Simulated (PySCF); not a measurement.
# Spin–spin coupling calculation, with input and output: B2AsH5

- system: B2AsH5, SMILES BB[AsH2]
- method: PBE0/def2-SVPD indirect spin-spin coupling, non-relativistic, gas phase (PySCF 2.14.0)

The geometry comes from this level: GFN2-xTB. It belongs to a series of runs on one base structure; here: PBE0/def2-SVPD; damp 0.3; aux def2-qzvpp-jkfit. Figures and captions count atoms from 1; the log counts them from 0 in places.

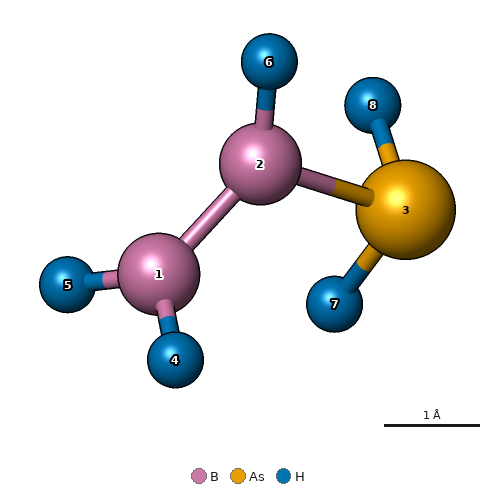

The structure as given in the input (ball-and-stick view, seen at a tilt; atoms are numbered from 1 in the order of the input).

The input:
```
{"job": {"kind": "j", "xc": "PBE0", "basis": "def2-SVPD", "scf": {"damp": 0.3, "aux": "def2-qzvpp-jkfit"}}, "charge": 0, "multiplicity": 1}
B     -1.225531     0.346318    -0.475952
B     -0.254560    -0.769330     0.116701
As     1.708581    -0.264006     0.091944
H     -1.384855     0.496228    -1.632748
H     -1.726616     1.177392     0.189486
H     -0.456468    -1.849416     0.532545
H      1.524709     1.228332     0.192330
H      1.823797    -0.356106     1.591909
```

The first line tells a small driver script what to run in PySCF; the rest is the geometry in Å.

Run on 1 CPU thread, shared host.

Launch command:
```bash
OMP_NUM_THREADS=1 python <driver script> task.json out
```

The program's output:
```
damping 0.30 in the first 6 cycles
final grid: 62352 points
cycle   1  E = -2287.8400418339  dE = -7.533e-01  |g| = 2.288e-01  |ddm| = 3.295e+00
cycle   2  E = -2287.8505630912  dE = -1.052e-02  |g| = 8.777e-02  |ddm| = 4.936e-01
cycle   3  E = -2287.8522214525  dE = -1.658e-03  |g| = 4.872e-02  |ddm| = 2.000e-01
cycle   4  E = -2287.8527126572  dE = -4.912e-04  |g| = 2.897e-02  |ddm| = 1.185e-01
cycle   5  E = -2287.8528771200  dE = -1.645e-04  |g| = 1.735e-02  |ddm| = 6.718e-02
cycle   6  E = -2287.8528240053  dE =  5.311e-05  |g| = 2.225e-02  |ddm| = 5.938e-02
cycle   7  E = -2287.8527323083  dE =  9.170e-05  |g| = 2.868e-02  |ddm| = 7.469e-02
cycle   8  E = -2287.8529649856  dE = -2.327e-04  |g| = 1.595e-04  |ddm| = 4.222e-02
cycle   9  E = -2287.8529649942  dE = -8.587e-09  |g| = 5.661e-05  |ddm| = 4.298e-04
cycle  10  E = -2287.8529649955  dE = -1.302e-09  |g| = 6.638e-06  |ddm| = 1.170e-04
cycle  11  E = -2287.8529649955  dE = -1.864e-11  |g| = 2.564e-06  |ddm| = 1.655e-05
converged SCF energy = -2287.8529649955

Indirect spin-spin couplings (Hz)
  i      j    bonds     total        FC       PSO       DSO        SD
  0 B    1 B    1    155.234   156.791    -2.098     0.216     0.325
  0 B    3 H    1    150.737   151.880    -1.996     0.418     0.435
  0 B    4 H    1    155.946   157.110    -2.007     0.410     0.433
  0 B    5 H    2      8.157     8.431    -0.020    -0.295     0.041
  0 B    6 H    3      5.375     4.893     0.046     0.340     0.096
  0 B    7 H    3      0.923     1.186     0.205    -0.431    -0.037
  1 B    3 H    2      6.333     6.520    -0.083    -0.110     0.005
  1 B    4 H    2      6.519     6.691    -0.072    -0.117     0.016
  1 B    5 H    1    179.293   180.223    -2.243     0.884     0.430
  1 B    6 H    2     -6.029    -5.205    -0.444    -0.361    -0.018
  1 B    7 H    2     -3.964    -3.630    -0.239    -0.146     0.051
  3 H    4 H    2    -16.117   -15.745     1.119    -1.798     0.307
  3 H    5 H    3     -2.174    -1.912     0.785    -1.059     0.012
  3 H    6 H    4      1.990     1.566     0.149     0.277    -0.002
  3 H    7 H    4      1.432     2.683     0.667    -1.920     0.002
  4 H    5 H    3     -2.737    -2.507     0.764    -1.003     0.008
  4 H    6 H    4      0.688    -0.234    -0.118     1.019     0.021
  4 H    7 H    4      5.094     5.327     0.277    -0.503    -0.008
  5 H    6 H    3     11.249    13.324     0.760    -2.832    -0.003
  5 H    7 H    3      3.794     3.441     0.120     0.179     0.053
  6 H    7 H    2    -13.363   -13.193     0.683    -0.956     0.104
```

Key numbers:

| quantity | value |
| --- | --- |
| outcome | converged |
| total energy | −2287.852965 hartree |
| HOMO | −7.46 eV |
| LUMO | −1.79 eV |
| dipole moment | 0.38 D |
| wall time | 27 s |
| peak memory | 0.58 GiB |

Settings chosen away from the usual ones: PBE0/def2-SVPD; damp 0.3; aux def2-qzvpp-jkfit. Spin–orbit coupling is left out, which matters for the heavy atoms.

Hardware: one thread of Intel Xeon at 2.5 GHz. The machine was shared with other jobs.
